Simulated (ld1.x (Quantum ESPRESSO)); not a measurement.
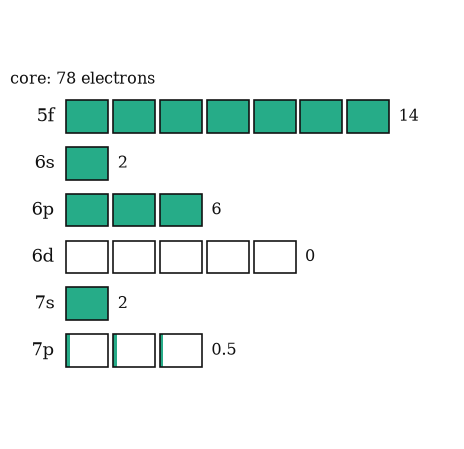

Fig. 1: The valence shells of the reference configuration: a box for each of the 2l + 1 orbitals, shaded by the share of the shell that is filled, with the electron count at the right.

# Pseudopotential generation for Lr

Lawrencium (Lr, Z = 103), core [Xe] 4f14 5d10, reference valence 5f14 6s2 6p6 6d0 7s2 7p0.5 (an ion of charge +0.5), valence charge 25. Level asked for: TM potential, BP86, scalar-relativistic, made with ld1.x (Quantum ESPRESSO) 7.5.

**The input**
```
 &input
   title='Lr', zed=103., rel=1, dft='BP', iswitch=3,
   config='[Rn] 5f14 6d0 7s2 7p0.5',
   nld=4, rlderiv=2.60, eminld=-8.0, emaxld=5.0, deld=0.04
 /
 &inputp
   pseudotype=2, tm=.true., lloc=3,
   nlcc=.false.,
   file_pseudopw='Lr.UPF', file_wfcaegen='ae.wfc', file_wfcncgen='nc.wfc', file_beta='beta', file_chi='chi'
 /
4
6S  1  0   2.00   0.00  1.90  1.90  0.0
6P  2  1   6.00   0.00  2.40  2.40  0.0
6D  3  2   0.00   0.00  2.20  2.20  0.0
5F  4  3  14.00   0.00  0.90  0.90  0.0
 &test
   configts(1)='5f14 6s2 6p6 6d0 7s2 7p0.5'
 /
```

Hardware: 1 CPU thread, shared host.

Launched with:
```bash
ld1.x < Lr.in > Lr.out
```

**Output**
```
     Program LD1 v.7.5
     --------------------------- All-electron run ----------------------------

     Lr
     scalar relativistic calculation

     atomic number is103.00
     dft =BP   lsd =0 sic =0 latt =0  beta=0.20 tr2=1.0E-14
     Exchange-correlation= BP
                           (   1   1   1   1   0   0   0)
     mesh =1301 r(mesh) = 101.01520 a.u. xmin = -7.00 dx = 0.01250
     1 Ry =  13.60569312 eV, c = 137.03599908

     n l     nl                  e(Ry)          e(Ha)          e(eV)
     1 0     1S 1( 2.00)    -11346.0200     -5673.0100   -154370.4656
     2 0     2S 1( 2.00)     -2220.2285     -1110.1142    -30207.7474
     2 1     2P 1( 6.00)     -1751.7997      -875.8999    -23834.4493
     3 0     3S 1( 2.00)      -580.1449      -290.0724     -7893.2733
     3 1     3P 1( 6.00)      -453.5434      -226.7717     -6170.7723
     4 0     4S 1( 2.00)      -157.3911       -78.6956     -2141.4154
     4 1     4P 1( 6.00)      -116.3341       -58.1671     -1582.8067
     3 2     3D 1(10.00)      -363.9836      -181.9918     -4952.2495
     5 0     5S 1( 2.00)       -37.1203       -18.5601      -505.0474
     5 1     5P 1( 6.00)       -23.8563       -11.9282      -324.5816
     4 2     4D 1(10.00)       -82.1982       -41.0991     -1118.3636
     6 0     6S 1( 2.00)        -5.6111        -2.8055       -76.3428
     5 2     5D 1(10.00)       -11.9979        -5.9989      -163.2395
     4 3     4F 1(14.00)       -48.3570       -24.1785      -657.9311
     6 1     6P 1( 6.00)        -2.5726        -1.2863       -35.0022
     5 3     5F 1(14.00)        -1.2459        -0.6230       -16.9516
     6 2     6D 1( 0.00)        -0.4053        -0.2027        -5.5147
     7 0     7S 1( 2.00)        -0.6681        -0.3340        -9.0894
     7 1     7P 1( 0.50)        -0.2912        -0.1456        -3.9624

     final scf error:  3.1E-15 reached in  32 iterations

     Etot =  -75105.048265 Ry,  -37552.524132 Ha,-1021856.238681 eV

     Ekin =   94112.223603 Ry,   47056.111801 Ha, 1280462.033461 eV
     Encl = -195451.238963 Ry,  -97725.619482 Ha,-2659249.577840 eV
     Eh   =   27405.875739 Ry,   13702.937869 Ha,  372875.935067 eV
     Exc  =   -1171.908643 Ry,    -585.954322 Ha,  -15944.629369 eV

     normalization and overlap integrals

     s(1S/1S) =  1.000000  <r> =   0.0114  <r2> =    0.0002  r(max) =   0.0064
     s(2S/2S) =  1.000000  <r> =   0.0478  <r2> =    0.0027  r(max) =   0.0399
     s(2P/2P) =  1.000000  <r> =   0.0463  <r2> =    0.0026  r(max) =   0.0356
     s(3S/3S) =  1.000000  <r> =   0.1238  <r2> =    0.0176  r(max) =   0.1139
     s(3P/3P) =  1.000000  <r> =   0.1312  <r2> =    0.0200  r(max) =   0.1213
     s(4S/4S) =  1.000000  <r> =   0.2653  <r2> =    0.0794  r(max) =   0.2535
     s(4P/4P) =  1.000000  <r> =   0.2917  <r2> =    0.0966  r(max) =   0.2767
     s(3D/3D) =  1.000000  <r> =   0.1202  <r2> =    0.0169  r(max) =   0.0993
     s(5S/5S) =  1.000000  <r> =   0.5342  <r2> =    0.3190  r(max) =   0.5106
     s(5P/5P) =  1.000000  <r> =   0.6103  <r2> =    0.4181  r(max) =   0.5786
     s(4D/4D) =  1.000000  <r> =   0.3012  <r2> =    0.1042  r(max) =   0.2802
     s(6S/6S) =  1.000000  <r> =   1.1696  <r2> =    1.5293  r(max) =   1.0674
     s(5D/5D) =  1.000000  <r> =   0.7020  <r2> =    0.5595  r(max) =   0.6394
     s(4F/4F) =  1.000000  <r> =   0.2897  <r2> =    0.0972  r(max) =   0.2382
     s(6P/6P) =  1.000000  <r> =   1.5034  <r2> =    2.5512  r(max) =   1.3202
     s(5F/5F) =  1.000000  <r> =   0.9901  <r2> =    1.1962  r(max) =   0.7617
     s(6D/6D) =  1.000000  <r> =   2.7637  <r2> =    9.1702  r(max) =   2.0193
     s(7S/7S) =  1.000000  <r> =   3.2468  <r2> =   11.8813  r(max) =   2.7948
     s(7P/7P) =  1.000000  <r> =   4.7457  <r2> =   25.4830  r(max) =   4.0665

     ------------------------ End of All-electron run ------------------------

     --------------------- Generating NC pseudopotential ---------------------

      Generating local pot.: lloc=3, matching radius rcloc =   0.9000

      Wfc   6S  rcut= 1.897  Using Troullier-Martins method

      Wfc   6P  rcut= 2.376  Using Troullier-Martins method

      Wfc   6D  rcut= 2.204  Using Troullier-Martins method

       Warning: n=2, l=0 expected 1 nodes, found 2
       Setting wfc to zero for this iteration
       (This warning will only be printed once per wavefunction)

       Warning: n=3, l=1 expected 1 nodes, found 2
       Setting wfc to zero for this iteration
       (This warning will only be printed once per wavefunction)

     ------------------- End of pseudopotential generation -------------------

     --------------------------- All-electron run ----------------------------

     Lr
     scalar relativistic calculation

     atomic number is103.00
     dft =BP   lsd =0 sic =0 latt =0  beta=0.20 tr2=1.0E-14
     Exchange-correlation= BP
                           (   1   1   1   1   0   0   0)
     mesh =1301 r(mesh) = 101.01520 a.u. xmin = -7.00 dx = 0.01250
     1 Ry =  13.60569312 eV, c = 137.03599908

     n l     nl                  e(Ry)          e(Ha)          e(eV)
     1 0     1S 1( 2.00)    -11346.0200     -5673.0100   -154370.4656
     2 0     2S 1( 2.00)     -2220.2285     -1110.1142    -30207.7474
     2 1     2P 1( 6.00)     -1751.7997      -875.8999    -23834.4493
     3 0     3S 1( 2.00)      -580.1449      -290.0724     -7893.2733
     3 1     3P 1( 6.00)      -453.5434      -226.7717     -6170.7723
     4 0     4S 1( 2.00)      -157.3911       -78.6956     -2141.4154
     4 1     4P 1( 6.00)      -116.3341       -58.1671     -1582.8067
     3 2     3D 1(10.00)      -363.9836      -181.9918     -4952.2495
     5 0     5S 1( 2.00)       -37.1203       -18.5601      -505.0474
     5 1     5P 1( 6.00)       -23.8563       -11.9282      -324.5816
     4 2     4D 1(10.00)       -82.1982       -41.0991     -1118.3636
     6 0     6S 1( 2.00)        -5.6111        -2.8055       -76.3428
     5 2     5D 1(10.00)       -11.9979        -5.9989      -163.2395
     4 3     4F 1(14.00)       -48.3570       -24.1785      -657.9311
     6 1     6P 1( 6.00)        -2.5726        -1.2863       -35.0022
     5 3     5F 1(14.00)        -1.2459        -0.6230       -16.9516
     6 2     6D 1( 0.00)        -0.4053        -0.2027        -5.5147
     7 0     7S 1( 2.00)        -0.6681        -0.3340        -9.0894
     7 1     7P 1( 0.50)        -0.2912        -0.1456        -3.9624

     final scf error:  3.1E-15 reached in  32 iterations

     Etot =  -75105.048265 Ry,  -37552.524132 Ha,-1021856.238681 eV

     Ekin =   94112.223603 Ry,   47056.111801 Ha, 1280462.033461 eV
     Encl = -195451.238963 Ry,  -97725.619482 Ha,-2659249.577840 eV
     Eh   =   27405.875739 Ry,   13702.937869 Ha,  372875.935067 eV
     Exc  =   -1171.908643 Ry,    -585.954322 Ha,  -15944.629369 eV

     normalization and overlap integrals

     s(1S/1S) =  1.000000  <r> =   0.0114  <r2> =    0.0002  r(max) =   0.0064
     s(2S/2S) =  1.000000  <r> =   0.0478  <r2> =    0.0027  r(max) =   0.0399
     s(2P/2P) =  1.000000  <r> =   0.0463  <r2> =    0.0026  r(max) =   0.0356
     s(3S/3S) =  1.000000  <r> =   0.1238  <r2> =    0.0176  r(max) =   0.1139
     s(3P/3P) =  1.000000  <r> =   0.1312  <r2> =    0.0200  r(max) =   0.1213
     s(4S/4S) =  1.000000  <r> =   0.2653  <r2> =    0.0794  r(max) =   0.2535
     s(4P/4P) =  1.000000  <r> =   0.2917  <r2> =    0.0966  r(max) =   0.2767
     s(3D/3D) =  1.000000  <r> =   0.1202  <r2> =    0.0169  r(max) =   0.0993
     s(5S/5S) =  1.000000  <r> =   0.5342  <r2> =    0.3190  r(max) =   0.5106
     s(5P/5P) =  1.000000  <r> =   0.6103  <r2> =    0.4181  r(max) =   0.5786
     s(4D/4D) =  1.000000  <r> =   0.3012  <r2> =    0.1042  r(max) =   0.2802
     s(6S/6S) =  1.000000  <r> =   1.1696  <r2> =    1.5293  r(max) =   1.0674
     s(5D/5D) =  1.000000  <r> =   0.7020  <r2> =    0.5595  r(max) =   0.6394
     s(4F/4F) =  1.000000  <r> =   0.2897  <r2> =    0.0972  r(max) =   0.2382
     s(6P/6P) =  1.000000  <r> =   1.5034  <r2> =    2.5512  r(max) =   1.3202
     s(5F/5F) =  1.000000  <r> =   0.9901  <r2> =    1.1962  r(max) =   0.7617
     s(6D/6D) =  1.000000  <r> =   2.7637  <r2> =    9.1702  r(max) =   2.0193
     s(7S/7S) =  1.000000  <r> =   3.2468  <r2> =   11.8813  r(max) =   2.7948
     s(7P/7P) =  1.000000  <r> =   4.7457  <r2> =   25.4830  r(max) =   4.0665

     ------------------------ End of All-electron run ------------------------

     Computing logarithmic derivative in   2.60919

       Warning: n=1, l=0 expected 0 nodes, found 1
       Setting wfc to zero for this iteration
       (This warning will only be printed once per wavefunction)

       Warning: n=2, l=1 expected 0 nodes, found 1
       Setting wfc to zero for this iteration
       (This warning will only be printed once per wavefunction)

       Warning: n=4, l=3 expected 0 nodes, found 1
       Setting wfc to zero for this iteration
       (This warning will only be printed once per wavefunction)

     Message from routine run_pseudo:
     Warning: convergence not achieved

       Warning: n=3, l=2 expected 0 nodes, found 3
       Setting wfc to zero for this iteration
       (This warning will only be printed once per wavefunction)

     Computing logarithmic derivative in   2.60919
     Computing the partial wave expansion
     R is outside the sphere for l=    0 j= 0.00
     R is outside the sphere for l=    1 j= 0.00
     R is outside the sphere for l=    2 j= 0.00
       no projector for channel:   3

     ---------------------- Testing the pseudopotential ----------------------

     Lr
     scalar relativistic calculation

     atomic number is103.00   valence charge is 25.00
     dft =BP   lsd =0 sic =0 latt =0  beta=0.20 tr2=1.0E-14
     mesh =1301 r(mesh) = 101.01520 xmin = -7.00 dx = 0.01250

     n l     nl             e AE (Ry)        e PS (Ry)    De AE-PS (Ry)
     4 3     5F   1(14.00)       -1.24592       -0.00410       -1.24182  !
     1 0     6S   1( 2.00)       -5.61109       -2.85340       -2.75769  !
     2 1     6P   1( 6.00)       -2.57262       -0.10925       -2.46337  !
     3 2     6D   1( 0.00)       -0.40532       -0.40532        0.00000
     2 0     7S   1( 2.00)       -0.66806       -0.66806        0.00000
     3 1     7P   1( 0.50)       -0.29123       -0.00786       -0.28337  !

     eps = 1.7E+01  iter =201

     Etot =  -75105.048265 Ry,  -37552.524132 Ha,-1021856.238681 eV
     Etotps =   -80.743569 Ry,     -40.371785 Ha,   -1098.572225 eV

     Ekin =     246.001537 Ry,     123.000768 Ha,    3347.021417 eV
     Encl =    -389.134446 Ry,    -194.567223 Ha,   -5294.443850 eV
     Ehrt =      76.420557 Ry,      38.210278 Ha,    1039.754646 eV
     Ecxc =     -14.031217 Ry,      -7.015609 Ha,    -190.904438 eV

     ---------------------- End of pseudopotential test ----------------------
```

**Outcome**

- outcome: not converged
- wall time: 2.8 s

**What went wrong**

The pseudo-atom did not reach self-consistency.
